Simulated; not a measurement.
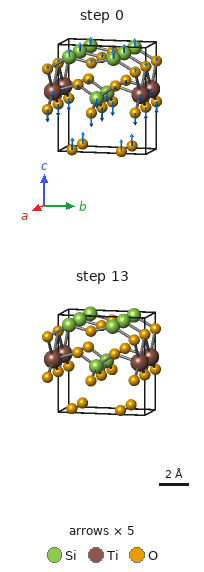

The structure of a crystal of TiSi3O8 (built on the tetragonal host type) before (top) and after (bottom) a relaxation, at one scale. The blue arrows give the displacements (the part carried along by the change of the cell is left out), magnified 5 times.

A ball-and-stick model of the cell of the calculation, repeated 2 × 1 × 1 with one cell outlined, seen slightly off an axis.

These are results of DFT, r2SCAN, plane waves, PAW, not measurements. Settings: plane-wave cutoff 500 eV; k-point mesh 8 × 4 × 4; occupations fermi dirac; smearing width 0.02 eV; no spin polarisation; cell and atoms relaxed; force threshold 0.005 eV/Å.

**What changed between the two?**

Over 10 accepted moves (13 points after the start) the energy falls by 11.5 meV per atom. Largest force component: 0.5 eV/Å at the start, 0.0015 eV/Å at the end. Pressure: −5.70 GPa at the start and 0.00 GPa at the end. The line search rejected the trial step at point 4 of the run, counted from 0. At 2 points the geometry stayed and the basis and grid were re-selected for the new cell (energy shift of 0.8 meV per atom at most each time). An O atom moves most relative to the cell: 0.20 Å along −c. By element the largest moves are O 0.20 Å, Si 0.14 Å, Ti 0.10 Å. The volume changes by −10.3 %, with a 2.896 → 2.886 Å (−0.4 %), b 6.339 → 6.262 Å (−1.2 %), c 7.535 → 6.870 Å (−8.8 %). Near-neighbour distances that change, for instance: O–Ti 1.899 → 1.878 Å, O–Si 1.811 → 1.791 Å, O–Si 1.644 → 1.625 Å, O–Si 1.658 → 1.642 Å. The space group stays Pmm2 (No. 25).

Limits of the set-up: without a dispersion correction the spacing of layers or molecules that only dispersion holds together is unreliable.

The r2SCAN relaxation behind this (12 atoms in its input) took 27 s on one NVIDIA H100 GPU, with 2 threads of AMD EPYC 7R13 (Zen 3). The machine was shared with other jobs. The program was a development build.
